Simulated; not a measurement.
**BCl2: what a guessed cell relaxes into**

Aim: relax a trial structure of BCl2 and see where it ends.

Computed with an electronic-structure code (DFT PBE, scalar-relativistic, plane waves, PAW, unless a step's input says otherwise).

### 1 The structure to begin with

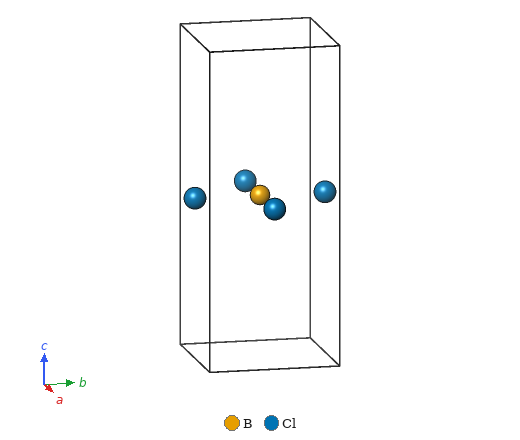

The starting structure, seen slightly off an axis (boron amber, chlorine blue). Atoms on the faces are drawn again on the opposite ones.

As a file:

```
B Cl
1.0
     5.68963    0.00000    0.00000
     0.00000    5.68963    0.00000
     0.00000    0.00000   14.00000
B Cl
1 2
Cartesian
  2.8448 2.8448 7.0000
  2.8448 0.0000 7.0000
  0.0000 2.8448 7.0000
```

The cell is invented: random sheet by layer group and Wyckoff sites. Lengths come from tabulated atomic sizes and are only a guess.

Only a and b are periodic; c spans vacuum, so the box's volume, pressure and space group aren't properties of the sheet.

### 2 The guess as it stands, on a coarse mesh

input.yaml

```yaml
crystal:
  lattice:
    - [5.689634, 0.0, 0.0]
    - [0.0, 5.689634, 0.0]
    - [0.0, 0.0, 14.0]
  atoms:
    - { symbol: B, position: [0.5, 0.5, 0.5] }
    - { symbol: Cl, position: [0.5, 0.0, 0.5] }
    - { symbol: Cl, position: [0.0, 0.5, 0.5] }
  periodic: [true, true, false]
basis:
  ecutwfc: 420
kpoints:
  mp_grid: { grid: [4, 4, 1] }
hamiltonian:
  xc: pbe
scf:
  occupations: { method: gaussian, width: 0.1 }
  lower_state_search: "off"
output:
  forces: true
  stress: true
  eigenvalues: true
```

The run is started by

```bash
dft run input.yaml --threads 1 --pin off --max-ram 2048MiB --backend cpu --events-out ev --progress --plain --runs-dir out
```

The program printed, shortened:

```text
Warning: crystal.periodic: the lattice vector that does not repeat stood 0.000° off the slab's normal, 14.000 Å along it as the deck builds it. The run solves the slab on a vector along the normal, 23.800 Å long, with every atom where it was (on the deck's vector they left 14.00 Å outside [...]
Warning: RAYON_NUM_THREADS=1 ignored (pool sized by the plan → 1); use --threads N
[...]
Pseudopotentials: kind: paw
Pseudopotential: B, paw, valence charge 3, recommended cutoff 420 eV (normal), B.paw
Pseudopotential: Cl, paw, valence charge 7, recommended cutoff 420 eV (normal), Cl.paw
Functional definition: PBE
[...]
Crystal: 3 atoms, lattice volume = 770.452 Å³
Basis set: ecut = 420 eV, 15067 PW (Γ), exchange–correlation on 80×80×320 points (8 copies of the dense FFT grid, shifted against one another)
Bands: 13, of which v1, the nominal top of the filled ones, is band 9 counted from 1 (8 counted from 0)
Symmetry: 16 space group operations
Space group: P4/mmm (ITA 123), of the structure as read, at distance tolerance 9.2e-5 Å
k-points: 6 of 16
[...]
SCF iter   1: F=—  HF=-2310.092167 eV  |F-HF|=—  |Δ(HF+E_count)|=         —  Δρ=2.47e-3  dr2=7.21e-2  ethr=1.77e-3  ⟨swp⟩=7.3  Hψ=500  notcnv=0
[...]
SCF iter   7: F=-2310.080878 eV  HF=-2310.080878 eV  |F-HF|=1.11e-7  |Δ(HF+E_count)|=   2.65e-6  Δρ=1.76e-6  dr2=2.11e-8  ethr=5.88e-10  ⟨swp⟩=10.5  Hψ=558  notcnv=0
[...]
SCF converged after 7 iterations
Free energy (F): -2310.080878 eV
[...]
E sigma→0 (E₀):  -2310.065211 eV
Entropy (-TS):   -0.031335 eV (-10.445 meV/atom)
Fermi energy:    -7.674873 eV
[...]
--- Forces (eV/Å), atoms counted from 1 ---
  atom   1  B      0.00000000     0.00000000     0.00000000
  atom   2  Cl    -0.00000000     0.00000000     0.00000000
  atom   3  Cl     0.00000000    -0.00000000     0.00000000
[...]
--- 2D stress c σ (N/m, compression-positive) ---
       -3.135199       0.000000       0.000000
        0.000000      -3.135199       0.000000
        0.000000       0.000000       0.000000
  P = ½ c Tr σ = -3.1352 N/m
--- Band table (eV; the first three rows and the last of 6) ---
  k-point 0: bands = ["-20.3099", "-20.1082", "-11.2986", "-9.5541", "-9.5541", "-8.2823", "-7.8694", "-7.8694", "-7.8656", "-5.1289", "-3.4603", "-3.4603", "-0.7675"]
[...]
```

Wall time 8.8 s (1 thread of Arm Neoverse N1, shared host); peak memory 0.6 GiB.

Read-out: largest force 0.00 eV/Å, gap on this mesh none (metal). A guess like this is first relaxed loosely on the coarse mesh.

### 3 A loose first relaxation

input.yaml, as its differences from that of step 2:

```diff
@@ -23 +23,6 @@
   eigenvalues: true
+relax:
+  adjacent_minimum: "off"
+  f_tol: 0.04
+  max_steps: 70
+  cell: { stress_2d_tol: 0.16 }
```

The run is started by

```bash
dft run input.yaml --threads 1 --pin off --max-ram 2048MiB --backend cpu --events-out ev --progress --plain --runs-dir out
```

The program printed:

```text
Warning: crystal.periodic: the lattice vector that does not repeat stood 0.000° off the slab's normal, 14.000 Å along it as the deck builds it. The run solves the slab on a vector along the normal, 23.800 Å long, with every atom where it was (on the deck's vector they left 14.00 Å outside them, and the widest stretch free of ions among them is 0.00 Å). A fractional position that the run reports is one of the run's cell, which starts as this one, and not of the deck's: it goes into a deck with that cell's vectors. The slab on that cell runs as it stands in a deck that lists each atom with its symbol and moment, types crystal.periodic and leaves out crystal.checkpoint, crystal.saddle_side, crystal.structure_sha256, crystal.space_group, crystal.setting, crystal.reduce_to_primitive, crystal.supercell, crystal.defects and each atom's wyckoff. Where those keys changed the vectors of the plane, lay the indices of each lattice_plane and lattice_line anew on these rows. Along the normal they count this vector already. An outside_sphere can name other atoms there (type this run's as sites). In the order of the run's atom list the slab is: crystal.lattice: [[5.689634, 0.0, 0.0], [0.0, 5.689634, 0.0], [0.0, 0.0, 23.8]]; position: [0.5, 0.5, 0.2941176470588235]; position: [0.5, 0.0, 0.2941176470588235]; position: [0.0, 0.5, 0.2941176470588235];
Warning: RAYON_NUM_THREADS=1 ignored (pool sized by the plan → 1); use --threads N
crystal.periodic: the lattice vector that does not repeat stood 0.000° off the slab's normal, 14.000 Å along it as the deck builds it. The run solves the slab on a vector along the normal, 23.800 Å long, with every atom where it was (on the deck's vector they left 14.00 Å outside them, and the widest stretch free of ions among them is 0.00 Å). A fractional position that the run reports is one of the run's cell, which starts as this one, and not of the deck's: it goes into a deck with that cell's vectors. The slab on that cell runs as it stands in a deck that lists each atom with its symbol and moment, types crystal.periodic and leaves out crystal.checkpoint, crystal.saddle_side, crystal.structure_sha256, crystal.space_group, crystal.setting, crystal.reduce_to_primitive, crystal.supercell, crystal.defects and each atom's wyckoff. Where those keys changed the vectors of the plane, lay the indices of each lattice_plane and lattice_line anew on these rows. Along the normal they count this vector already. An outside_sphere can name other atoms there (type this run's as sites). In the order of the run's atom list the slab is: crystal.lattice: [[5.689634, 0.0, 0.0], [0.0, 5.689634, 0.0], [0.0, 0.0, 23.8]]; position: [0.5, 0.5, 0.2941176470588235]; position: [0.5, 0.0, 0.2941176470588235]; position: [0.0, 0.5, 0.2941176470588235];
Engine: dft, aarch64-unknown-linux-gnu
[... 4 set-up lines as earlier in the session ...]
  parameter kappa = 0.804
  parameter beta = 0.06672455060314922
  exchange = pbe_x(kappa = kappa, mu = beta*pi^2/3)
  correlation = pbe_c(beta = beta)
Crystal: 3 atoms, lattice volume = 770.452 Å³
Basis set: ecut = 420 eV, 15067 PW (Γ), exchange–correlation on 80×80×320 points (8 copies of the dense FFT grid, shifted against one another)
Bands: 13, of which v1, the nominal top of the filled ones, is band 9 counted from 1 (8 counted from 0)
[... 2 set-up lines as earlier in the session ...]
k-points: 6 of 16
Non-local potential: B, projectors of the file, l = 0: 2, l = 1: 2, l = 2: 1
Non-local potential: Cl, projectors of the file, l = 0: 2, l = 1: 2, l = 2: 2
PAW form: soft (Blöchl's): semilocal exchange-correlation on the pseudo side does not see the compensation charge
PAW one-centre angular grid: B, 110 points (default); XC on 64 Gauss nodes
PAW one-centre angular grid: Cl, 110 points (default); XC on 64 Gauss nodes
Initial density: superposition of atomic densities (neutral atoms: chi_scale 0, normalization atom), corrected by the library's trained network
Initial wavefunctions: pseudopotential atomic-orbital guess
Functional: x = pbe(κ = 0.804, μ = 0.2195149727645171), c = pbe(β = 0.06672455060314922)
SCF iter   1: F=—  HF=-2310.092167 eV  |F-HF|=—  |Δ(HF+E_count)|=         —  Δρ=2.47e-3  dr2=7.21e-2  ethr=1.77e-3  ⟨swp⟩=7.3  Hψ=500  notcnv=0
preconditioner: auto → LDOS  [metal: Δε(μ)=0.095 eV  Ē_g=7.580 eV  σ=0.100 eV  W_gap=0.46  n_scr=38 (ndim 8)  ℏωp=5.5 eV  f_vac=0.813  D(μ)=7.35/eV (n_scr^D=28)  β→1.0]
SCF iter   2: F=—  HF=-2310.083333 eV  |F-HF|=—  |Δ(HF+E_count)|=   8.83e-3  Δρ=1.03e-3  dr2=2.04e-2  ethr=4.24e-4  ⟨swp⟩=2.8  Hψ=167  notcnv=0
SCF iter   3: F=—  HF=-2310.081389 eV  |F-HF|=—  |Δ(HF+E_count)|=   1.94e-3  Δρ=7.34e-4  dr2=2.79e-3  ethr=1.20e-4  ⟨swp⟩=2.0  Hψ=84  notcnv=0
SCF iter   4: F=—  HF=-2310.080956 eV  |F-HF|=—  |Δ(HF+E_count)|=   4.32e-4  Δρ=3.51e-4  dr2=7.11e-4  ethr=1.64e-5  ⟨swp⟩=2.2  Hψ=127  notcnv=0
SCF iter   5: F=—  HF=-2310.080889 eV  |F-HF|=—  |Δ(HF+E_count)|=   6.68e-5  Δρ=7.29e-5  dr2=5.79e-5  ethr=4.18e-6  ⟨swp⟩=1.0  Hψ=78  notcnv=0
SCF iter   6: F=—  HF=-2310.080875 eV  |F-HF|=—  |Δ(HF+E_count)|=   1.42e-5  Δρ=1.53e-5  dr2=2.12e-6  ethr=3.41e-7  ⟨swp⟩=2.2  Hψ=117  notcnv=0
iter 7 did not close the SCF: its close was put off until two iterations running show no level that it waits for move by more than its bar (scf_convergence_deferred on its scf_iter line)
SCF iter   7: F=-2310.080878 eV  HF=-2310.080878 eV  |F-HF|=1.11e-7  |Δ(HF+E_count)|=   2.65e-6  Δρ=1.76e-6  dr2=2.11e-8  ethr=5.88e-10  ⟨swp⟩=10.5  Hψ=558  notcnv=0
iter 8 did not close the SCF: its close was put off until two iterations running show no level that it waits for move by more than its bar (scf_convergence_deferred on its scf_iter line)
SCF iter   8: F=-2310.080878 eV  HF=-2310.080878 eV  |F-HF|=6.13e-9  |Δ(HF+E_count)|=   1.08e-7  Δρ=3.59e-7  dr2=1.34e-9  ethr=1.24e-10  ⟨swp⟩=2.7  Hψ=268  notcnv=0
SCF iter   9: F=-2310.080878 eV  HF=-2310.080878 eV  |F-HF|=6.28e-10  |Δ(HF+E_count)|=   5.84e-9  Δρ=4.12e-8  dr2=1.19e-11  ethr=7.90e-12  ⟨swp⟩=1.2  Hψ=237  notcnv=0
SCF 1 converged in 9 iterations: F = -2310.080878 eV  dr2 = 1.19e-11
relax step   1: F+E_penalty+E_count = -2310.08087810 eV  Δ(F+E_penalty+E_count) = +0.000e0 eV  max|allowed force component| = 5.193e-30 eV/Å  Δτ_max = 0.0000 Å  P = -3.135 N/m  Ω = 770.452 Å³  fix = [c, alpha, beta]  reactions: c +0.000 N/m  (9 SCF iters, dr2 threshold 1.00e-7 eV, accepted)
Crystal: 3 atoms, lattice volume = 697.164 Å³
Basis set: ecut = 420 eV, 13595 PW (Γ), exchange–correlation on 80×80×320 points (8 copies of the dense FFT grid, shifted against one another)
Initial density: handed on by an earlier stage of this run
Initial wavefunctions: those handed on with the density
iter 1 solved again at ethr=1.73e-4 eV; its pass at ethr=3.10e-3 eV (dr2=2.95e-2 eV) is discarded
SCF iter   1: F=—  HF=-2310.776508 eV  |F-HF|=—  |Δ(HF+E_count)|=         —  Δρ=2.29e-3  dr2=2.94e-2  ethr=1.73e-4  ⟨swp⟩=2.0  Hψ=601  notcnv=0
preconditioner: auto → LDOS  [insulator: Δε(μ)=0.209 eV  Ē_g=8.074 eV  σ=0.100 eV  W_gap=0.82  n_scr=38 (ndim 8)  ℏωp=5.8 eV  f_vac=0.813  D(μ)=1.11/eV (n_scr^D=4)  ε∞_Penn≈1.5  β→1.0]
SCF iter   2: F=—  HF=-2310.765917 eV  |F-HF|=—  |Δ(HF+E_count)|=   1.06e-2  Δρ=3.58e-4  dr2=7.62e-4  ethr=1.73e-4  ⟨swp⟩=2.0  Hψ=156  notcnv=0
SCF iter   3: F=—  HF=-2310.766315 eV  |F-HF|=—  |Δ(HF+E_count)|=   3.98e-4  Δρ=1.32e-4  dr2=1.02e-4  ethr=4.48e-6  ⟨swp⟩=2.0  Hψ=156  notcnv=0
SCF iter   4: F=—  HF=-2310.766304 eV  |F-HF|=—  |Δ(HF+E_count)|=   1.11e-5  Δρ=2.96e-5  dr2=4.37e-6  ethr=6.00e-7  ⟨swp⟩=2.7  Hψ=131  notcnv=0
SCF iter   5: F=-2310.766306 eV  HF=-2310.766306 eV  |F-HF|=2.89e-7  |Δ(HF+E_count)|=   1.84e-6  Δρ=5.72e-6  dr2=2.81e-7  ethr=1.76e-9  ⟨swp⟩=12.3  Hψ=474  notcnv=0
SCF 2 converged in 5 iterations: F = -2310.766306 eV  dr2 = 2.81e-7
relax step   2: F+E_penalty+E_count = -2310.76630607 eV  Δ(F+E_penalty+E_count) = -6.854e-1 eV  max|allowed force component| = 4.604e-24 eV/Å  Δτ_max = 0.0000 Å  P = -3.972 N/m  Ω = 697.164 Å³  energy of the carried Pulay correction = +5.077e-4 eV  fix = [c, alpha, beta]  reactions: c +0.000 N/m  (5 SCF iters, dr2 threshold 3.00e-7 eV, accepted)
Crystal: 3 atoms, lattice volume = 627.538 Å³
Basis set: ecut = 420 eV, 12247 PW (Γ), exchange–correlation on 80×80×320 points (8 copies of the dense FFT grid, shifted against one another)
iter 1 solved again at ethr=1.91e-5 eV; its pass at ethr=3.10e-3 eV (dr2=3.25e-3 eV) is discarded
SCF iter   1: F=—  HF=-2311.537920 eV  |F-HF|=—  |Δ(HF+E_count)|=         —  Δρ=7.57e-4  dr2=3.11e-3  ethr=1.91e-5  ⟨swp⟩=2.7  Hψ=670  notcnv=0
preconditioner: auto → LDOS  [insulator: Δε(μ)=0.293 eV  Ē_g=8.572 eV  σ=0.100 eV  W_gap=0.95  n_scr=38 (ndim 8)  ℏωp=6.1 eV  f_vac=0.811  D(μ)=0.40/eV (n_scr^D=2)  ε∞_Penn≈1.5  β→1.0]
SCF iter   2: F=—  HF=-2311.537610 eV  |F-HF|=—  |Δ(HF+E_count)|=   3.10e-4  Δρ=2.10e-4  dr2=4.20e-4  ethr=1.83e-5  ⟨swp⟩=2.8  Hψ=132  notcnv=0
SCF iter   3: F=—  HF=-2311.537583 eV  |F-HF|=—  |Δ(HF+E_count)|=   2.66e-5  Δρ=9.03e-5  dr2=6.73e-5  ethr=2.47e-6  ⟨swp⟩=2.5  Hψ=124  notcnv=0
SCF iter   4: F=—  HF=-2311.537548 eV  |F-HF|=—  |Δ(HF+E_count)|=   3.49e-5  Δρ=1.66e-5  dr2=2.25e-6  ethr=3.96e-7  ⟨swp⟩=2.8  Hψ=119  notcnv=0
SCF iter   5: F=-2311.537549 eV  HF=-2311.537549 eV  |F-HF|=2.43e-8  |Δ(HF+E_count)|=   2.36e-7  Δρ=2.47e-6  dr2=6.08e-8  ethr=1.76e-9  ⟨swp⟩=12.5  Hψ=479  notcnv=0
SCF 3 converged in 5 iterations: F = -2311.537549 eV  dr2 = 6.08e-8
relax step   3: F+E_penalty+E_count = -2311.53754874 eV  Δ(F+E_penalty+E_count) = -7.712e-1 eV  max|allowed force component| = 1.118e-30 eV/Å  Δτ_max = 0.0000 Å  P = -4.414 N/m  Ω = 627.538 Å³  energy of the carried Pulay correction = +1.040e-3 eV  fix = [c, alpha, beta]  reactions: c +0.000 N/m  (5 SCF iters, dr2 threshold 3.00e-7 eV, accepted)
[... 13 lines left out ...]
relax step   4: F+E_penalty+E_count = -2312.30728464 eV  Δ(F+E_penalty+E_count) = -7.697e-1 eV  max|allowed force component| = 2.301e-30 eV/Å  Δτ_max = 0.0000 Å  P = -4.369 N/m  Ω = 561.574 Å³  energy of the carried Pulay correction = +1.595e-3 eV  fix = [c, alpha, beta]  reactions: c +0.000 N/m  (6 SCF iters, dr2 threshold 3.00e-7 eV, accepted)
[... 16 lines left out ...]
relax step   5: F+E_penalty+E_count = -2312.96066281 eV  Δ(F+E_penalty+E_count) = -6.534e-1 eV  max|allowed force component| = 9.532e-31 eV/Å  Δτ_max = 0.0000 Å  P = -3.413 N/m  Ω = 499.272 Å³  energy of the carried Pulay correction = +2.173e-3 eV  fix = [c, alpha, beta]  reactions: c +0.000 N/m  (8 SCF iters, dr2 threshold 3.00e-7 eV, accepted)
[... 15 lines left out ...]
relax step   6: F+E_penalty+E_count = -2313.31083738 eV  Δ(F+E_penalty+E_count) = -3.502e-1 eV  max|allowed force component| = 1.972e-30 eV/Å  Δτ_max = 0.0000 Å  P = -0.705 N/m  Ω = 440.632 Å³  energy of the carried Pulay correction = +2.770e-3 eV  fix = [c, alpha, beta]  reactions: c +0.000 N/m  (8 SCF iters, dr2 threshold 3.00e-7 eV, accepted)
[... 16 lines left out ...]
relax step   7: F+E_penalty+E_count = -2313.31960567 eV  Δ(F+E_penalty+E_count) = -8.768e-3 eV  max|allowed force component| = 3.057e-30 eV/Å  Δτ_max = 0.0000 Å  P = +0.065 N/m  Ω = 430.624 Å³  energy of the carried Pulay correction = +2.877e-3 eV  fix = [c, alpha, beta]  reactions: c +0.000 N/m  (8 SCF iters, dr2 threshold 3.00e-7 eV, accepted)
Basis set: ecut = 420 eV, 8375 PW (Γ), exchange–correlation on 60×60×320 points (8 copies of the dense FFT grid, shifted against one another)
Initial wavefunctions: pseudopotential atomic-orbital guess (no wavefunctions were taken with the density)
iter 1 solved again at ethr=2.29e-7 eV; its pass at ethr=3.10e-3 eV (dr2=3.89e-5 eV) is discarded
SCF iter   1: F=—  HF=-2313.318436 eV  |F-HF|=—  |Δ(HF+E_count)|=         —  Δρ=4.41e-5  dr2=8.35e-7  ethr=2.29e-7  ⟨swp⟩=5.3  Hψ=955  notcnv=0
preconditioner: auto → LDOS  [insulator: Δε(μ)=0.712 eV  Ē_g=10.885 eV  σ=0.100 eV  W_gap=0.80  n_scr=32 (ndim 8)  ℏωp=7.4 eV  f_vac=0.812  D(μ)=2.47/eV (n_scr^D=6)  ε∞_Penn≈1.5  β→1.0]
SCF iter   2: F=—  HF=-2313.318440 eV  |F-HF|=—  |Δ(HF+E_count)|=   3.75e-6  Δρ=4.06e-6  dr2=1.07e-7  ethr=4.91e-9  ⟨swp⟩=2.2  Hψ=129  notcnv=0
SCF iter   3: F=—  HF=-2313.318440 eV  |F-HF|=—  |Δ(HF+E_count)|=   6.00e-8  Δρ=1.52e-6  dr2=1.72e-8  ethr=6.32e-10  ⟨swp⟩=1.7  Hψ=97  notcnv=0
SCF iter   4: F=—  HF=-2313.318440 eV  |F-HF|=—  |Δ(HF+E_count)|=   1.94e-8  Δρ=4.08e-7  dr2=1.07e-9  ethr=1.01e-10  ⟨swp⟩=2.2  Hψ=112  notcnv=0
iter 5 met the thresholds in force, and the SCF goes on: an eigenvalue changes by 2.64 meV, over its tolerance of 1.01 meV (output.eigenvalues, Limitations)
SCF iter   5: F=-2313.318440 eV  HF=-2313.318440 eV  |F-HF|=2.16e-9  |Δ(HF+E_count)|=   1.70e-8  Δρ=7.05e-8  dr2=1.94e-11  ethr=1.81e-12  ⟨swp⟩=12.0  Hψ=491  notcnv=0
iter 6 met the thresholds in force, and the SCF goes on: an eigenvalue changes by 1.33 meV, over its tolerance of 1.00 meV (output.eigenvalues, Limitations)
SCF iter   6: F=-2313.318440 eV  HF=-2313.318440 eV  |F-HF|=4.49e-10  |Δ(HF+E_count)|=   1.71e-9  Δρ=1.33e-8  dr2=4.14e-13  ethr=1.00e-12  ⟨swp⟩=3.2  Hψ=270  notcnv=0
Mixer restart at iter 6: flushing history
SCF iter   7: F=-2313.318440 eV  HF=-2313.318440 eV  |F-HF|=9.09e-13  |Δ(HF+E_count)|=  4.44e-10  Δρ=5.79e-9  dr2=1.90e-13  ethr=1.00e-12  ⟨swp⟩=2.5  Hψ=239  notcnv=0
SCF 8 converged in 7 iterations: F = -2313.318440 eV  dr2 = 1.90e-13
relax step   8: F+E_penalty+E_count = -2313.31843990 eV  Δ(F+E_penalty+E_count) = +1.166e-3 eV  max|allowed force component| = 2.104e-30 eV/Å  Δτ_max = 0.0000 Å  P = +0.062 N/m  Ω = 430.624 Å³  fix = [c, alpha, beta]  reactions: c +0.000 N/m  stress off target by 6.24e-2 N/m on what of the cell is left free  SCF on the basis re-selected at this cell (its energy is not comparable with the rows above)  (7 SCF iters)
basis re-selected at this cell: Δ(F+E_penalty+E_count) = +1.166e-3 eV, ΔP = -0.002 N/m vs the last step (what re-selecting the basis moved, of the pressure what is left beyond the Pulay correction that the steps carried, after the strain that the cell walked since its last selection, with what the two solves' SCF thresholds leave and, on support functions, any second-order correction that the steps lacked; it is no measure of the basis error at this ecutwfc). The dense FFT grid was sized anew with the basis: this SCF ran on 30×30×160 points, the steps before it on 40×40×160, so part of this shift can come from that change (see relax.cell in the input reference). This SCF's stress stands 6.24e-2 N/m from its target on what of the cell is left free (relax.cell.stress_2d_tol is 1.60e-1 N/m) and its largest allowed force component is 2.10e-30 eV/Å (relax.f_tol is 4.00e-2 eV/Å): within both
SCF converged after 7 iterations
an eigenvalue changed by more than its tolerance at an iteration that met the thresholds in force, so the SCF went on 2 times, its first undamped step at iteration 6: the last check found none over its tolerance
Free energy (F): -2313.318440 eV
Harris-Foulkes:  -2313.318440 eV  (|F-HF|=9.09e-13)
Internal energy: -2313.306071 eV  (E = F + TS)
E sigma→0 (E₀):  -2313.312255 eV
Entropy (-TS):   -0.012369 eV (-4.123 meV/atom)
Fermi energy:    -5.783282 eV
--- Per-component energies (eV) ---
  E_band       = -204.249447
  E_kinetic    = 358.301743
  E_local      = -8172.664620  (includes V_loc(G=0)·N_el)
  E_nonlocal   = 71.819288
  E_hartree    = 3905.272717
  E_xc         = -242.363861
  E_vxc        = -276.872888  (∫ρ·V_xc dr)
  E_paw        = -1396.161452  (= ΣΔE_a)
  E_vpaw       = 4.621401  (= ΣTr[D̂ρ^β])
  E_aug_tail   = 0.000181  (compensation charges beyond the density's cutoff)
  E_ewald      = 3162.489934
  E_smearing   = -0.012369  (= −TS)
  E_closure    = -0.000000  (closes the sum)
  Σ components = -2313.318440   (vs F -2313.318440, Δ=0.00e0)
--- Forces (eV/Å), atoms counted from 1 ---
  atom   1  B      0.00000000     0.00000000     0.00000000
  atom   2  Cl     0.00000000     0.00000000     0.00000000
  atom   3  Cl     0.00000000     0.00000000     0.00000000
  max |Σ_I F_I| component: 5.42e-30 eV/Å
--- 2D stress c σ (N/m, compression-positive) ---
        0.062395      -0.000000       0.000000
       -0.000000       0.062395       0.000000
        0.000000       0.000000       0.000000
  P = ½ c Tr σ = 0.0624 N/m
--- Band table (eV; the first three rows and the last of 6) ---
  k-point 0: bands = ["-21.9713", "-19.8371", "-12.0811", "-12.0811", "-9.8172", "-8.4487", "-7.5858", "-7.1184", "-7.1184", "-2.3434", "-0.9767 (-0.9770°)", "-0.1349", "0.4952"]
  k-point 1: bands = ["-21.7120", "-20.2100", "-12.3593", "-11.9017", "-9.5156", "-8.1476", "-7.8638", "-7.6485", "-6.2530", "-2.9932", "-0.4655 (-0.4657°)", "0.3438", "0.9619"]
  k-point 2: bands = ["-21.0962", "-20.9375", "-12.5287", "-11.6873", "-8.9337", "-8.4420", "-8.3305", "-8.1705", "-3.4652", "-3.3959", "-2.6114", "1.0661", "1.2678"]
  k-point 5: bands = ["-20.8740", "-20.8740", "-15.0628", "-10.2076", "-8.3512", "-8.3512", "-7.5255", "-5.8464", "-5.1302", "-3.1024", "-3.1024", "-0.9392", "1.6987"]
  ° read free of the cell's end (the report's vacuum.weakly_bound_levels)
--- Relaxed structure (7 steps of the walk, 7 accepted, 1 SCFs on fresh bases) ---
  F+E_penalty+E_count = -2313.31843990 eV   max|allowed force component| = 2.104e-30 eV/Å   (the final SCF, on the basis selected at the relaxed cell)
  cell:  # Å, volume = 430.6240 Å³
    - [4.253639164997471, -2.3905964615666063e-33, 0.0]
    - [-2.3905964615666063e-33, 4.253639164997471, 0.0]
    - [0.0, 0.0, 23.8]
  atoms:
    - { symbol: B, position: [0.5, 0.5, 0.2941176470588235] }
    - { symbol: Cl, position: [0.5, 3.1734190196296416e-36, 0.2941176470588235] }
    - { symbol: Cl, position: [-8.815075259493665e-36, 0.5, 0.2941176470588235] }
```

It took 86 s on 1 thread of Arm Neoverse N1, shared host; peak memory 0.62 GiB.

The steps of the relaxation:

| step | energy from step 1 (eV/cell) | largest force component (eV/Å) | area (Å²) |
| --- | --- | --- | --- |
| 1 | 0.0000 | 0.0000 | 32.372 |
| 2 | -0.6854 | 0.0000 | 29.293 |
| 3 | -1.4567 | 0.0000 | 26.367 |
| 4 | -2.2264 | 0.0000 | 23.596 |
| 5 | -2.8798 | 0.0000 | 20.978 |
| 6 | -3.2300 | 0.0000 | 18.514 |
| 7 | -3.2387 | 0.0000 | 18.093 |
| 8 | -3.2376 | 0.0000 | 18.093 |

Step 1 is the start. The plane-wave basis is chosen anew at step 8, where the geometry repeats and the energy can jump. The program itself set the box along c to 23.8 Å, to cut off the images.

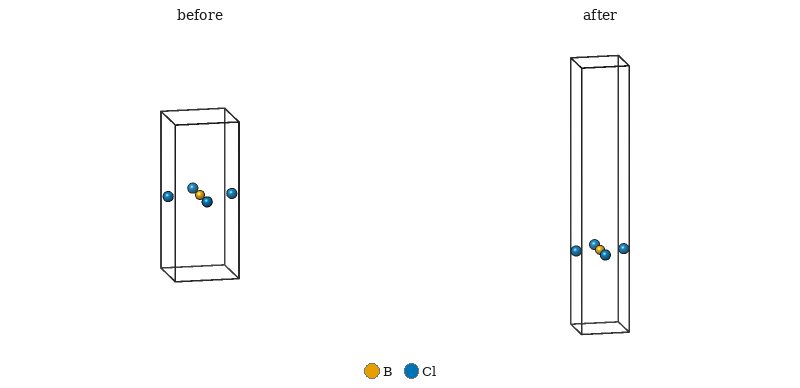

The sheet before (left) and after (right) the relaxation, at one scale.

|  | before | after |
| --- | --- | --- |
| a (Å) | 5.690 | 4.254 |
| b (Å) | 5.690 | 4.254 |
| γ (°) | 90.0 | 90.0 |
| area (Å²/atom) | 10.79 | 6.03 |
| thickness between outermost nuclei (Å) | 0.00 | 0.00 |
| shortest distance (Å) | 2.845 | 2.127 |
| layer group | p4/mmm (No. 61) | p4/mmm (No. 61) |

(Part 1 of 2 ends here.)
